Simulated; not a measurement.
# States layer by layer in H/Li(100)

The density of states of H/Li(100), projected onto the atoms of each layer (PBE, 5 × 5 k-points in the plane). Symbols along the top name the layers, the dashed line is the Fermi level. The brightest or darkest 1 % of values share one colour.

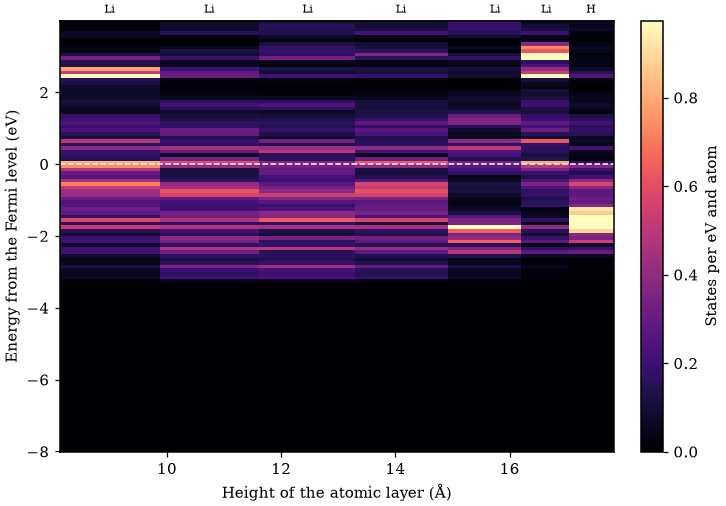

The filled H states in this window gather around −1.5 eV: 80 % of them lie within 0.75 eV of it. Within 1 eV of the Fermi level the Li layer at 9.0 Å has the most states, 0.37 per eV and atom, and the Li layer at 15.7 Å the fewest, 0.17. There is one H atom to 24.4 Å² of surface. H sits on the upper face alone, on top of metal atoms; whether it would rather sit elsewhere isn't told here. The lower face is bare.

Values given without a source come from calculations.

The run (relaxation of atoms and DOS, PBE, Li10H, 22 atoms, k-mesh 5×5×1, cutoff 420 eV) took 12 min on 4 threads of Arm Neoverse N1, shared host.
